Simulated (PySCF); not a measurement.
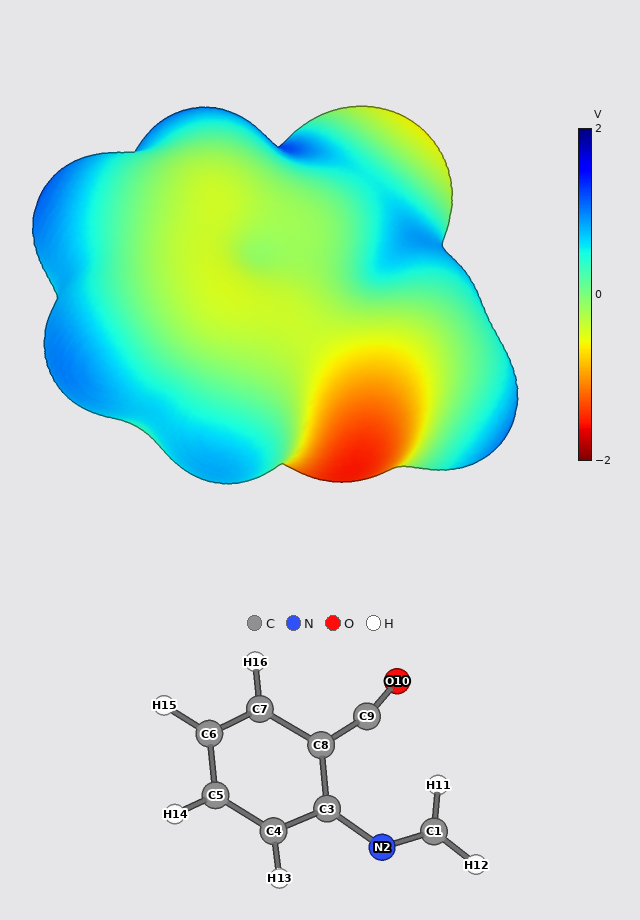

*C$_{8}$H$_{6}$NO (SMILES C=Nc1ccccc1[C]=O) (doublet). The electrostatic potential painted on the density surface at 0.002 e/bohr³, seen at a tilt; red is negative and blue positive. The bare structure is drawn below in the same view.*

Geometry: GFN2-xTB.

Computed with UKS B3LYP, pcH-1 on C H N O, non-relativistic, mean-field spin-orbit, GIAO in PySCF 2.14.0, density-fitted response routines.

```yaml
atoms:
  - { symbol: C, position_ang: [2.7300, 0.3875, 0.0244] }
  - { symbol: N, position_ang: [1.9364, -0.5083, -0.3915] }
  - { symbol: C, position_ang: [0.5929, -0.4264, -0.2633] }
  - { symbol: C, position_ang: [-0.1725, -1.4841, -0.7491] }
  - { symbol: C, position_ang: [-1.5455, -1.4968, -0.6603] }
  - { symbol: C, position_ang: [-2.2150, -0.4190, -0.0568] }
  - { symbol: C, position_ang: [-1.5260, 0.6454, 0.4359] }
  - { symbol: C, position_ang: [-0.0898, 0.7034, 0.3546] }
  - { symbol: C, position_ang: [0.4794, 1.8003, 0.8587] }
  - { symbol: O, position_ang: [0.7081, 2.8383, 1.3518] }
  - { symbol: H, position_ang: [2.3830, 1.3020, 0.5231] }
  - { symbol: H, position_ang: [3.7898, 0.2591, -0.1084] }
  - { symbol: H, position_ang: [0.3618, -2.3044, -1.2024] }
  - { symbol: H, position_ang: [-2.1106, -2.3291, -1.0483] }
  - { symbol: H, position_ang: [-3.2919, -0.4334, 0.0197] }
  - { symbol: H, position_ang: [-2.0378, 1.4744, 0.9004] }
```

### Describe the electrostatic potential map.

The most negative region (about −1.5 V) lies over N2, the most positive (about +1.2 V) over C9 and H16. N2 is a likely acceptor of a hydrogen bond.

The PySCF run behind this (16 atoms in its input) took 1.7 min of wall time on one thread of Arm Neoverse V1, with a peak memory of 0.97 GiB. The host was shared with other jobs.
